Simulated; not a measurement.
# BPO4 (distorted structure, charge +1): how the settings move a single-point run

How sensitive is a single-point run of BPO4 (distorted structure, charge +1) to its settings? A reference run comes first, then four runs with altered input.

Program: an electronic-structure code. Level of theory: reference: DFT PBE, plane waves, PAW, scalar-relativistic, collinear spin. These are calculated values, not measurements.

**1. The structure to begin with**

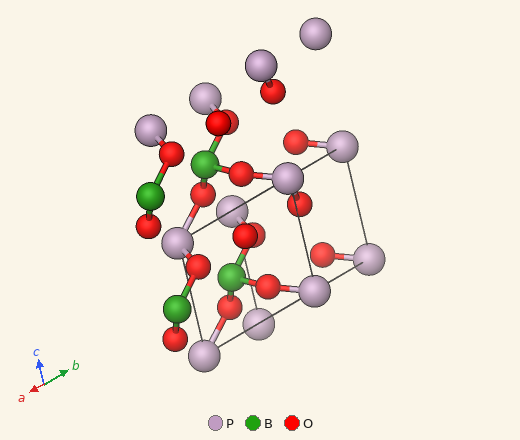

The starting structure, seen slightly off an axis (phosphorus pink, boron green, oxygen red). 2×1×2 cells are drawn.

Coordinates:

```
P B O
1.0
    -0.00206    4.33069    0.02694
     4.35091   -0.00206   -0.02268
     2.19181    2.14367   -3.37161
P B O
1 1 4
Cartesian
  2.1925 2.2632 -3.3526
  2.1450 4.4490 -1.6094
  2.8740 3.2156 -2.4084
  1.1960 3.6799 -0.8541
  5.8983 5.4793 -2.4907
  3.2971 0.6016 -0.8311
```

**2. Reference**

Contents of input.yaml:

```yaml
crystal:
  lattice:
    - [-0.002061, 4.330692, 0.026935]
    - [4.350915, -0.002061, -0.022681]
    - [2.191809, 2.143673, -3.371609]
  atoms:
    - { symbol: P, position: [0.030275, 0.002904, 0.994596] }
    - { symbol: B, position: [0.788876, 0.250594, 0.481942] }
    - { symbol: O, position: [0.388545, 0.300344, 0.715401] }
    - { symbol: O, position: [0.72204, 0.145199, 0.258108] }
    - { symbol: O, position: [0.899739, 0.983646, 0.739308] }
    - { symbol: O, position: [0.019245, 0.635713, 0.242371] }
kpoints:
  mp_grid: { grid: [5, 5, 5], shift: [0.0, 0.0, 0.5] }
magnetization:
  spin_polarized: true
scf:
  occupations: { method: fermi_dirac, width: 0.0739 }
hamiltonian:
  pseudopotentials: { kind: paw }
  xc: pbe
basis:
  ecutwfc: 420
total_charge: 1.0
output:
  forces: true
  stress: true
  eigenvalues: true
  write_density: true
  write_potential: true
  elf: true
  volumetric_format: npy
```

Launch:

```sh
> dft run input.yaml --threads 1 --pin off --max-ram 2560MiB --backend cpu --events-out ev --progress --plain --runs-dir out
```

What it wrote, cut to the lines that bear on the results:

```text
Warning: RAYON_NUM_THREADS=1 ignored (pool sized by the plan → 1); use --threads N
[...]
Pseudopotentials: kind: paw
Pseudopotential: P, paw, valence charge 5, recommended cutoff 420 eV (normal), P.paw
Pseudopotential: B, paw, valence charge 3, recommended cutoff 420 eV (normal), B.paw
Pseudopotential: O, paw, valence charge 6, recommended cutoff 420 eV (normal), O.paw
Functional definition: PBE
[...]
Crystal: 6 atoms, lattice volume = 63.565 Å³
Basis set: ecut = 420 eV, 1261 PW (Γ), exchange–correlation on 60×60×64 points (8 copies of the dense FFT grid, shifted against one another)
Bands: 22, of which v1, the nominal top of the filled ones, is band 16 counted from 1 (15 counted from 0)
Symmetry: 1 space group operations
Space group: P1 (ITA 1), of the structure as read, at distance tolerance 4.0e-5 Å
k-points: 63 of 125 (time reversal used)
[...]
SCF iter   1: F=—  HF=-3191.328311 eV  |F-HF|=—  |Δ(HF+E_count)|=         —  Δρ=8.45e-2 (↑8.45e-2 ↓8.45e-2)  dr2=1.43e1  dr2_m=0.00e0  M=0.000 μB ∫|m|=0.000 μB  β_m=0.30  ethr=3.10e-3  ⟨swp⟩=6.4  Hψ=8112  notcnv=0
[...]
spin=Collinear: Kerker preconditioning applied to the charge; magnetization (m = ρ↑ − ρ↓) channel mixes plain (no charge-response kernel on spin).
[...]
SCF iter  18: F=-3186.899304 eV  HF=-3186.899304 eV  |F-HF|=1.52e-9  |Δ(HF+E_count)|=   1.85e-8  Δρ=2.15e-6 (↑5.56e-7 ↓2.15e-6)  dr2=3.89e-9  dr2_m=6.28e-10  M=0.999 μB ∫|m|=1.066 μB  ethr=5.31e-11  ⟨swp⟩=7.7  Hψ=15151  notcnv=0
[...]
SCF converged after 18 iterations
Magnetization: 0.9987 μB (15.9993 up, 15.0007 down)
Absolute magnetization: 1.0660 μB (∫|ρ↑−ρ↓|, with the PAW one-centre terms)
Spin contamination: 0.0024 ħ² per cell (⟨S²⟩ above its minimum at these occupations)
Per-site moments (μB) at R_I (Å): [(-0.004087999914704809, 0.587857922527295), (-0.004968968619369869, 0.5924131663897316), (0.2358922188935659, 0.6205507628569845), (0.22597737896123815, 0.5924131663897316), (0.16745274720051678, 0.6062876762958052), (0.07882103307876179, 0.587857922527295)]
Free energy (F): -3186.899304 eV
[...]
E sigma→0 (E₀):  -3186.868568 eV
Entropy (-TS):   -0.061470 eV (-10.245 meV/atom)
Fermi energy:    2.403847 eV
[...]
--- Forces (eV/Å), atoms counted from 1 ---
  atom   1  P      4.21391656    -4.23840917     0.78249027
  atom   2  B      1.13929055    -0.47482154    -0.63456207
  atom   3  O      0.32141414     2.21661289     0.84940793
  atom   4  O     -1.53706046     1.63842503     1.42114207
  atom   5  O      0.59167876    -1.81636758     1.55639937
  atom   6  O     -4.72924737     2.67457443    -3.97487458
[...]
--- Stress (GPa, compression-positive) ---
       10.810961       2.487156      10.806834
        2.487189       7.310573      -5.616806
       10.806880      -5.616843      14.423501
  P = ⅓ Tr σ = 10.8483 GPa (108.483 kbar)
--- Band table (eV; the first three rows and the last of 126) ---
  k-point 0 ↑: bands = ["-18.8156", "-16.0380", "-15.6285", "-15.3646", "-7.8185", "-4.4992", "-4.4375", "-3.4971", "-1.0237", "-0.1862", "0.2795", "0.7463", "0.8513", "1.1061", "1.6566", "1.7725", "9.8657", "11.1072", "12.8892", "13.1673", "15.0612", "15.9386"]
[...]
```

Run time: 17 s. Hardware: 1 thread of an x86-64 CPU, shared host; peak memory 0.56 GiB.

**3. Variant: n_extra_bands 2**

Edit input.yaml of step 2 so:

```diff
@@ -18,2 +18,3 @@
   occupations: { method: fermi_dirac, width: 0.0739 }
+  n_extra_bands: 2
 hamiltonian:
@@ -28,5 +29 @@
   eigenvalues: true
-  write_density: true
-  write_potential: true
-  elf: true
-  volumetric_format: npy
```

Launch:

```sh
> dft run input.yaml --threads 1 --pin off --max-ram 2560MiB --backend cpu --events-out ev --progress --plain --runs-dir out
```

What it wrote, cut to the lines that bear on the results:

```text
Warning: RAYON_NUM_THREADS=1 ignored (pool sized by the plan → 1); use --threads N
scf.n_extra_bands = 2 over 16 filled bands (N_el = 31.0): the run solves 18 bands
[...]
[... 5 set-up lines as earlier in the session ...]
[...]
Crystal: 6 atoms, lattice volume = 63.565 Å³
Basis set: ecut = 420 eV, 1261 PW (Γ), exchange–correlation on 60×60×64 points (8 copies of the dense FFT grid, shifted against one another)
Bands: 18, of which v1, the nominal top of the filled ones, is band 16 counted from 1 (15 counted from 0)
[... 2 set-up lines as earlier in the session ...]
[...]
Free energy (F): -3186.899304 eV
[...]
E sigma→0 (E₀):  -3186.868568 eV
Entropy (-TS):   -0.061470 eV (-10.245 meV/atom)
Fermi energy:    2.403846 eV
[...]
--- Forces (eV/Å), atoms counted from 1 ---
  atom   1  P      4.21389575    -4.23843933     0.78245948
  atom   2  B      1.13928202    -0.47481222    -0.63455664
  atom   3  O      0.32143736     2.21662308     0.84943068
  atom   4  O     -1.53706126     1.63842812     1.42114319
  atom   5  O      0.59169276    -1.81636659     1.55639659
  atom   6  O     -4.72924202     2.67457477    -3.97487353
[...]
--- Stress (GPa, compression-positive) ---
       10.810795       2.487216      10.806886
        2.487249       7.310563      -5.616525
       10.806932      -5.616561      14.423435
  P = ⅓ Tr σ = 10.8483 GPa (108.483 kbar)
--- Band table (eV; the first three rows and the last of 126) ---
  k-point 0 ↑: bands = ["-18.8157", "-16.0380", "-15.6286", "-15.3646", "-7.8185", "-4.4992", "-4.4375", "-3.4971", "-1.0237", "-0.1862", "0.2795", "0.7463", "0.8513", "1.1061", "1.6566", "1.7725", "9.8657", "11.1072"]
[...]
```

Run time: 12 s. Hardware: 1 thread of an x86-64 CPU, shared host; peak memory 0.54 GiB.

Energy and cycle count are those of the reference, so the change (band count) left the result and the number of cycles as they were.

**4. Changed: preconditioner local_kerker**

Edit input.yaml of step 2 so:

```diff
@@ -18,2 +18,3 @@
   occupations: { method: fermi_dirac, width: 0.0739 }
+  mixing: { preconditioner: local_kerker }
 hamiltonian:
@@ -28,5 +29 @@
   eigenvalues: true
-  write_density: true
-  write_potential: true
-  elf: true
-  volumetric_format: npy
```

Launch:

```sh
> dft run input.yaml --threads 1 --pin off --max-ram 2560MiB --backend cpu --events-out ev --progress --plain --runs-dir out
```

What it wrote, cut to the lines that bear on the results:

```text
Warning: RAYON_NUM_THREADS=1 ignored (pool sized by the plan → 1); use --threads N
[...]
[... 5 set-up lines as earlier in the session ...]
[...]
Crystal: 6 atoms, lattice volume = 63.565 Å³
Basis set: ecut = 420 eV, 1261 PW (Γ), exchange–correlation on 60×60×64 points (8 copies of the dense FFT grid, shifted against one another)
Bands: 22, of which v1, the nominal top of the filled ones, is band 16 counted from 1 (15 counted from 0)
[... 2 set-up lines as earlier in the session ...]
k-points: 63 of 125 (time reversal used)
[...]
Free energy (F): -3186.899304 eV
[...]
E sigma→0 (E₀):  -3186.868568 eV
Entropy (-TS):   -0.061471 eV (-10.245 meV/atom)
Fermi energy:    2.403856 eV
[...]
--- Forces (eV/Å), atoms counted from 1 ---
  atom   1  P      4.21394913    -4.23836467     0.78268967
  atom   2  B      1.13933605    -0.47477348    -0.63466766
  atom   3  O      0.32136797     2.21659616     0.84934122
  atom   4  O     -1.53703684     1.63832841     1.42113822
  atom   5  O      0.59168226    -1.81638546     1.55638861
  atom   6  O     -4.72928329     2.67459695    -3.97489207
[...]
--- Stress (GPa, compression-positive) ---
       10.811001       2.486788      10.806481
        2.486825       7.308603      -5.617187
       10.806527      -5.617227      14.422291
  P = ⅓ Tr σ = 10.8473 GPa (108.473 kbar)
--- Band table (eV; the first three rows and the last of 126) ---
[... band rows left out ...]
[...]
```

It took 12 s on 1 thread of an x86-64 CPU, shared host; peak memory 0.56 GiB.

The changed mixing doesn't alter the result here (within 0.5 meV/atom).

**5. Changed: n_extra_bands 8, lower_state_search standard**

Edit input.yaml of step 2 so:

```diff
@@ -18,2 +18,4 @@
   occupations: { method: fermi_dirac, width: 0.0739 }
+  n_extra_bands: 8
+  lower_state_search: standard
 hamiltonian:
@@ -28,5 +30 @@
   eigenvalues: true
-  write_density: true
-  write_potential: true
-  elf: true
-  volumetric_format: npy
```

Launch:

```sh
> dft run input.yaml --threads 1 --pin off --max-ram 2560MiB --backend cpu --events-out ev --progress --plain --runs-dir out
```

What it wrote, cut to the lines that bear on the results:

```text
Warning: RAYON_NUM_THREADS=1 ignored (pool sized by the plan → 1); use --threads N
scf.n_extra_bands = 8 over 16 filled bands (N_el = 31.0): the run solves 24 bands
[...]
[... 5 set-up lines as earlier in the session ...]
[...]
Crystal: 6 atoms, lattice volume = 63.565 Å³
Basis set: ecut = 420 eV, 1261 PW (Γ), exchange–correlation on 60×60×64 points (8 copies of the dense FFT grid, shifted against one another)
Bands: 24, of which v1, the nominal top of the filled ones, is band 16 counted from 1 (15 counted from 0)
[... 2 set-up lines as earlier in the session ...]
[...]
Free energy (F): -3186.899304 eV
[...]
E sigma→0 (E₀):  -3186.868569 eV
Entropy (-TS):   -0.061470 eV (-10.245 meV/atom)
Fermi energy:    2.403854 eV
[...]
--- Forces (eV/Å), atoms counted from 1 ---
  atom   1  P      4.21385413    -4.23839852     0.78258918
  atom   2  B      1.13934240    -0.47471566    -0.63463999
  atom   3  O      0.32138260     2.21657674     0.84940570
  atom   4  O     -1.53703675     1.63832572     1.42113441
  atom   5  O      0.59172354    -1.81638400     1.55639685
  atom   6  O     -4.72922804     2.67461856    -3.97488161
[...]
--- Stress (GPa, compression-positive) ---
       10.811300       2.486942      10.805930
        2.486977       7.308821      -5.616356
       10.805980      -5.616393      14.422648
  P = ⅓ Tr σ = 10.8476 GPa (108.476 kbar)
--- Band table (eV; the first three rows and the last of 126) ---
[... band rows left out ...]
[...]
```

It took 67 s on 1 thread of an x86-64 CPU, shared host; peak memory 0.63 GiB.

The changed input (band count and search for lower states) leaves the energy the same to the digits printed. Its first SCF ended 0.093 eV higher; the search for a lower state found the one reported.

**6. Variant: ecutwfc 600 eV**

Edit input.yaml of step 2 so:

```diff
@@ -22,3 +22,3 @@
 basis:
-  ecutwfc: 420
+  ecutwfc: "600 eV"
 total_charge: 1.0
@@ -28,5 +28 @@
   eigenvalues: true
-  write_density: true
-  write_potential: true
-  elf: true
-  volumetric_format: npy
```

Launch:

```sh
> dft run input.yaml --threads 1 --pin off --max-ram 2560MiB --backend cpu --events-out ev --progress --plain --runs-dir out
```

What it wrote, cut to the lines that bear on the results:

```text
Warning: RAYON_NUM_THREADS=1 ignored (pool sized by the plan → 1); use --threads N
[...]
[... 5 set-up lines as earlier in the session ...]
[...]
Crystal: 6 atoms, lattice volume = 63.565 Å³
Basis set: ecut = 600 eV, 2121 PW (Γ), exchange–correlation on 72×72×80 points (8 copies of the dense FFT grid, shifted against one another)
Bands: 22, of which v1, the nominal top of the filled ones, is band 16 counted from 1 (15 counted from 0)
[... 2 set-up lines as earlier in the session ...]
k-points: 63 of 125 (time reversal used)
[...]
Free energy (F): -3186.926285 eV
[...]
E sigma→0 (E₀):  -3186.895566 eV
Entropy (-TS):   -0.061438 eV (-10.240 meV/atom)
Fermi energy:    2.404596 eV
[...]
--- Forces (eV/Å), atoms counted from 1 ---
  atom   1  P      4.21339044    -4.23835949     0.78152477
  atom   2  B      1.14018362    -0.47591375    -0.63527674
  atom   3  O      0.32261390     2.21745700     0.84915089
  atom   4  O     -1.53910945     1.63656229     1.42316691
  atom   5  O      0.59041328    -1.81678204     1.55538339
  atom   6  O     -4.72749697     2.67704589    -3.97394636
[...]
--- Stress (GPa, compression-positive) ---
       10.832623       2.494315      10.812143
        2.494348       7.335949      -5.624067
       10.812189      -5.624104      14.451438
  P = ⅓ Tr σ = 10.8733 GPa (108.733 kbar)
--- Band table (eV; the first three rows and the last of 126) ---
[... band rows left out ...]
[...]
```

It took 21 s on 1 thread of an x86-64 CPU, shared host; peak memory 0.63 GiB.

Changing the cutoff moves the energy by -4.5 meV/atom. More plane waves (600 against 420 eV) lower the energy, so the reference carries about that much basis error.

**7. Side by side**

```
                                            run     ending  energy change  pressure (GPa)  abs. moment (μB)  force (eV/Å)  cycles  time
                                      reference  converged              0            10.8              1.07          6.73      18  17 s
                             1: n_extra_bands 2  converged   0.0 meV/atom            10.8              1.07          6.73      18  12 s
                 2: preconditioner local_kerker  converged   0.0 meV/atom            10.8              1.07          6.73      15  12 s
3: n_extra_bands 8, lower_state_search standard  converged   0.0 meV/atom            10.8              1.07          6.73      38  67 s
                              4: ecutwfc 600 eV  converged  -4.5 meV/atom            10.9              1.07          6.73      18  21 s
```

Times don't compare one to one where runs were asked for different outputs or read a saved state (see the inputs); cycles may leave out searches for a lower state.

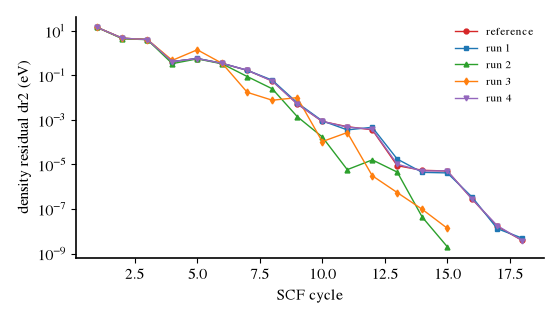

Residual by cycle in the longest SCF loop of each run; runs are numbered as in the table.

**Reading.** Of the converged runs whose energies compare with the reference's, «ecutwfc 600 eV» moves the energy most (-4.5 meV/atom). The pressure spans 10.8 to 10.9 GPa over the reference and the converged variants. Of the variants the dearest is «n_extra_bands 8, lower_state_search standard» (67 s), the cheapest «n_extra_bands 2» (12 s), on a shared host.

Caveats on the reference run: its magnetic state comes from one start and may not be the lowest; the charged cell sits in a uniform background, which enters energy and pressure; the cell is far from equilibrium (11 GPa, forces up to 6.7 eV/Å), so its values aren't those of the relaxed material; the structure is made up and not relaxed.
